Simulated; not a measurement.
**HfIr3: single-point calculation**

The run: single-point calculation of HfIr3 (Pm-3m, 4 atoms in the cell). Method and program: DFT PBE, scalar-relativistic, plane waves, PAW, no spin polarisation.

Figures and captions count atoms from 1; the log counts them from 0 in places.

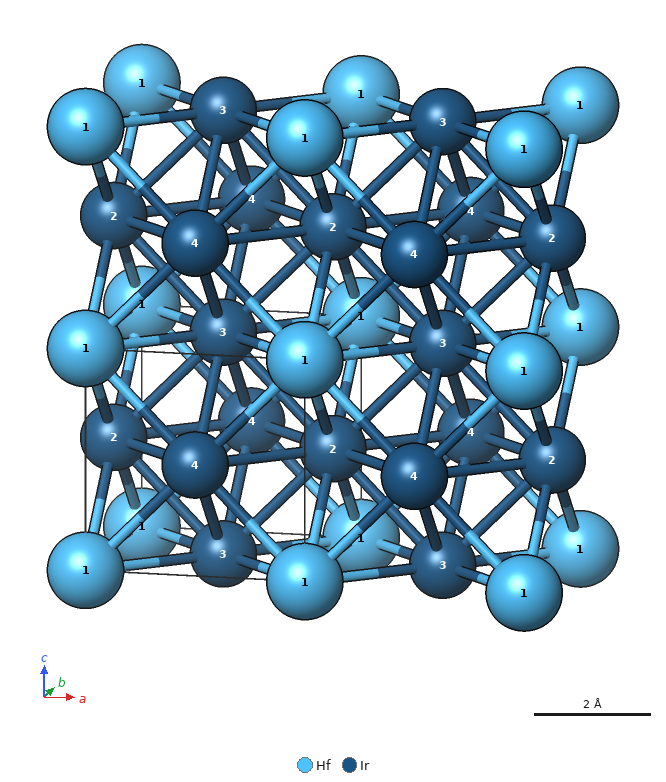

Fig. 1: The structure (ball-and-stick view of the cell of the calculation, repeated 2 × 1 × 2, seen slightly off an axis; atoms are numbered from 1 in the order of the input). An atom can appear more than once, as a periodic image. Near neighbours in the periodic cell (some may lie outside the picture): Hf has 12 Ir at 2.78 Å; Ir has 4 Hf at 2.78 Å and 8 Ir at 2.78 Å.

Summary

- outcome: converged
- space group (tolerance 0.01 Å): Pm-3m (221)
- electrons treated: 77
- free energy: −51530.3162 eV
- Fermi energy: 24.841 eV
- gap on the k-point mesh: none (metallic)
- pressure: 9.49 GPa
- largest force (length of the vector): under 0.001 eV/Å
- hardware: 4 threads of Arm Neoverse V1, 24 GiB of memory available, shared host
- wall time: 3.2 s (CPU time 10 s)
- peak memory: 0.45 GiB

Notes

Spin–orbit coupling is left out, which matters for Hf and Ir. The cell is under a pressure of 9.5 GPa at this level, so it is not at its equilibrium volume.

The input
```yaml
crystal:
  lattice:
    - [3.9259976909, 0.0, 0.0]
    - [0.0, 3.9259976909, 0.0]
    - [0.0, 0.0, 3.9259976909]
  atoms:
    - { symbol: Hf, position: [0.0, 0.0, 0.0] }
    - { symbol: Ir, position: [0.0, 0.5, 0.5] }
    - { symbol: Ir, position: [0.5, 0.5, 0.0] }
    - { symbol: Ir, position: [0.5, 0.0, 0.5] }
basis:
  ecutwfc: 420
  ecutrho_ratio: 4
kpoints:
  mp_grid: { grid: [10, 10, 10] }
hamiltonian:
  xc: pbe
scf:
  occupations: { method: gaussian, width: 0.05 }
output:
  forces: true
  stress: true
  eigenvalues: true
```

Launched with:
```bash
dft run input.yaml --threads 4 --pin off --max-ram 9216MiB --backend cpu --events-out ev --progress --plain --runs-dir out
```

Output
```
Engine: dft, aarch64-unknown-linux-gnu
Pseudopotentials: kind: paw
Pseudopotential: Hf, paw, valence charge 26, recommended cutoff 420 eV (normal), Hf.paw
Pseudopotential: Ir, paw, valence charge 17, recommended cutoff 420 eV (normal), Ir.paw
Functional definition: PBE
  parameter kappa = 0.804
  parameter beta = 0.06672455060314922
  exchange = pbe_x(kappa = kappa, mu = beta*pi^2/3)
  correlation = pbe_c(beta = beta)
Crystal: 4 atoms, lattice volume = 60.513 Å³
Basis set: ecut = 420 eV, 1213 PW (Γ), exchange–correlation on 54×54×54 points (8 copies of the dense FFT grid, shifted against one another)
Bands: 47, of which v1, the nominal top of the filled ones, is band 39 counted from 1 (38 counted from 0)
Symmetry: 48 space group operations
Space group: Pm-3m (ITA 221), of the structure as read, at distance tolerance 3.9e-5 Å
k-points: 56 of 1000
Non-local potential: Hf, projectors of the file, l = 0: 3, l = 1: 2, l = 2: 2, l = 3: 3
Non-local potential: Ir, projectors of the file, l = 0: 3, l = 1: 2, l = 2: 2, l = 3: 1
PAW form: soft (Blöchl's): semilocal exchange-correlation on the pseudo side does not see the compensation charge
PAW one-centre angular grid: Hf, 590 points (default); XC on 64 Gauss nodes
PAW one-centre angular grid: Ir, 590 points (default); XC on 64 Gauss nodes
Initial density: superposition of atomic densities (neutral atoms: chi_scale 0, normalization atom), corrected by the library's trained network
Initial wavefunctions: pseudopotential atomic-orbital guess
Functional: x = pbe(κ = 0.804, μ = 0.2195149727645171), c = pbe(β = 0.06672455060314922)
SCF iter   1: F=—  HF=-51530.313961 eV  |F-HF|=—  |Δ(HF+E_count)|=         —  Δρ=5.37e-3  dr2=5.79e-3  ethr=1.77e-3  ⟨swp⟩=5.2  Hψ=7944  notcnv=0  defer=41
preconditioner: auto → Kerker (q_TF=auto, 2.840 Å⁻¹)  [metal: Δε(μ)=0.012 eV  Ē_g=12.606 eV  σ=0.050 eV  W_gap=0.14  n_scr=26 (ndim 8)  ℏωp=34.1 eV  f_vac=0.000  D(μ)=2.67/eV (n_scr^D=26)]
SCF iter   2: F=—  HF=-51530.315838 eV  |F-HF|=—  |Δ(HF+E_count)|=   1.88e-3  Δρ=2.69e-3  dr2=1.46e-3  ethr=7.52e-6  ⟨swp⟩=2.0  Hψ=3881  notcnv=0  defer=83
SCF iter   3: F=—  HF=-51530.316155 eV  |F-HF|=—  |Δ(HF+E_count)|=   3.17e-4  Δρ=4.39e-4  dr2=1.18e-4  ethr=1.89e-6  ⟨swp⟩=2.0  Hψ=3713  notcnv=0  defer=83
SCF iter   4: F=—  HF=-51530.316123 eV  |F-HF|=—  |Δ(HF+E_count)|=   3.19e-5  Δρ=2.47e-4  dr2=3.27e-5  ethr=1.53e-7  ⟨swp⟩=2.0  Hψ=4218  notcnv=0  defer=83
SCF iter   5: F=—  HF=-51530.316187 eV  |F-HF|=—  |Δ(HF+E_count)|=   6.40e-5  Δρ=6.36e-5  dr2=4.11e-6  ethr=4.25e-8  ⟨swp⟩=2.0  Hψ=3441  notcnv=0  defer=83
SCF iter   6: F=—  HF=-51530.316186 eV  |F-HF|=—  |Δ(HF+E_count)|=   7.05e-7  Δρ=1.62e-5  dr2=2.54e-7  ethr=5.34e-9  ⟨swp⟩=2.0  Hψ=3138  notcnv=0  defer=83
SCF iter   7: F=-51530.316186 eV  HF=-51530.316186 eV  |F-HF|=7.36e-9  |Δ(HF+E_count)|=   3.29e-8  Δρ=2.93e-6  dr2=9.42e-9  ethr=1.30e-10  ⟨swp⟩=7.8  Hψ=9418  notcnv=0
SCF 1 converged in 7 iterations: F = -51530.316186 eV  dr2 = 9.42e-9
  greatest PAW one-centre occupation: 1.000 electrons in one spin orbital (limit 2), on the Ir atom at site 2 (counted from 0), in its partial waves of l = 0
```

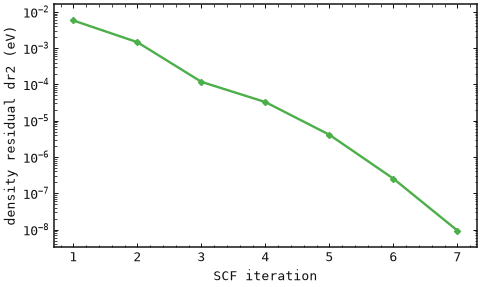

Fig. 2: Convergence of the self-consistent field: density residual dr2 against the SCF iteration. The residual falls at every step.

```
SCF converged after 7 iterations
Free energy (F): -51530.316186 eV
Harris-Foulkes:  -51530.316186 eV  (|F-HF|=7.36e-9)
Internal energy: -51530.312833 eV  (E = F + TS)
E sigma→0 (E₀):  -51530.314510 eV
Entropy (-TS):   -0.003353 eV (-0.838 meV/atom)
Fermi energy:    24.841390 eV
--- Per-component energies (eV) ---
  E_band       = -74.237718
  E_kinetic    = 2298.644936
  E_local      = -7865.677612  (includes V_loc(G=0)·N_el)
  E_nonlocal   = -1024.683354
  E_hartree    = 3482.545506
  E_xc         = -1107.517293
  E_vxc        = -1171.199584  (∫ρ·V_xc dr)
  E_paw        = -34599.513008  (= ΣΔE_a)
  E_vpaw       = 723.589829  (= ΣTr[D̂ρ^β])
  E_aug_tail   = 0.000182  (compensation charges beyond the density's cutoff)
  E_ewald      = -12714.112189
  E_smearing   = -0.003353  (= −TS)
  E_closure    = 0.000000  (closes the sum)
  Σ components = -51530.316186   (vs F -51530.316186, Δ=0.00e0)
--- Forces (eV/Å), atoms counted from 1 ---
  atom   1  Hf     0.00000000    -0.00000000    -0.00000000
  atom   2  Ir     0.00000000    -0.00000000    -0.00000000
  atom   3  Ir     0.00000000     0.00000000     0.00000000
  atom   4  Ir     0.00000000    -0.00000000     0.00000000
  max |Σ_I F_I| component: 1.97e-28 eV/Å
--- Stress (GPa, compression-positive) ---
        9.493675       0.000000       0.000000
        0.000000       9.493675       0.000000
        0.000000       0.000000       9.493675
  P = ⅓ Tr σ = 9.4937 GPa (94.937 kbar)
--- Band table (eV; the first three rows and the last of 56) ---
  k-point 0: bands = ["-67.0800", "-67.0314", "-67.0314", "-36.2866", "-24.1765", "-24.1765", "-24.1765", "-23.8934", "-23.8934", "-23.8934", "-23.7529", "-23.7529", "-23.7529", "-5.0297", "-5.0297", "-5.0297", "13.7904", "13.7904", "13.7904", "13.7959", "13.7959", "13.7959", "13.8003", "15.2959", "18.4390", "18.4686", "18.4686", "19.0745", "19.0745", "19.0745", "22.5652", "22.5652", "22.5652", "24.8486", "24.8486", "26.1874", "26.7765", "26.7765", "26.7765", "27.7708", "27.7708", "27.7708", "29.6739", "29.6739", "31.6280", "31.6280", "31.6280"]
  k-point 1: bands = ["-67.0789", "-67.0325", "-67.0314", "-36.2867", "-24.1706", "-24.1706", "-24.1665", "-23.8951", "-23.8951", "-23.8939", "-23.7637", "-23.7572", "-23.7572", "-5.0393", "-5.0316", "-5.0316", "13.7888", "13.7899", "13.7899", "13.7938", "13.7958", "13.7958", "13.7994", "15.4464", "18.5174", "18.5652", "18.5903", "19.1341", "19.1742", "19.1742", "22.4618", "22.6315", "22.6315", "24.7160", "24.8667", "25.9871", "25.9871", "26.0379", "26.7770", "27.0364", "28.2408", "28.2408", "29.5675", "29.7420", "31.5988", "31.6358", "31.6358"]
  k-point 2: bands = ["-67.0759", "-67.0355", "-67.0314", "-36.2868", "-24.1541", "-24.1541", "-24.1373", "-23.9007", "-23.9007", "-23.8953", "-23.7946", "-23.7684", "-23.7684", "-5.0640", "-5.0364", "-5.0364", "13.7845", "13.7884", "13.7884", "13.7886", "13.7955", "13.7955", "13.7969", "15.8849", "18.6905", "18.8673", "18.9410", "19.3076", "19.4701", "19.4701", "22.1762", "22.8096", "22.8096", "24.3406", "24.8315", "24.8315", "24.8974", "25.6094", "25.6138", "26.7783", "28.2645", "28.2645", "29.2827", "29.4714", "31.5302", "32.1100", "32.1100"]
  k-point 55: bands = ["-67.0475", "-67.0475", "-67.0475", "-36.2840", "-24.3284", "-24.1189", "-24.1189", "-24.1189", "-23.7912", "-23.7912", "-23.7468", "-23.7468", "-23.7468", "-5.0641", "-5.0641", "-5.0641", "13.7902", "13.7902", "13.7902", "13.7949", "13.7949", "13.7949", "13.7957", "18.1841", "18.1841", "18.1841", "18.7109", "21.7151", "21.7151", "21.7151", "22.4964", "22.4964", "22.4964", "23.1649", "23.1649", "24.7187", "25.6773", "25.6773", "25.6773", "26.2360", "26.2360", "26.2360", "28.8162", "28.8162", "28.8162", "30.5996", "30.5996"]
```

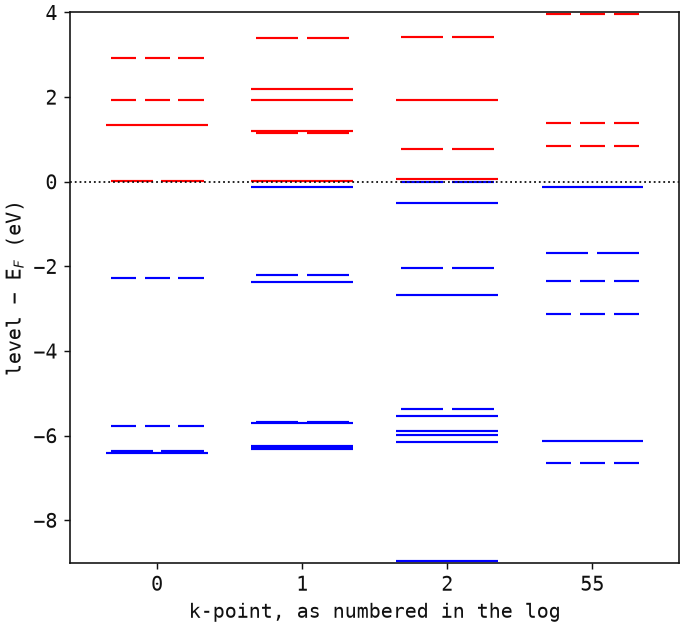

Fig. 3: Kohn–Sham levels near the Fermi level (dotted) at the few k-points that the log prints; levels within 0.02 eV of each other stand side by side. The system is metallic on the full mesh.
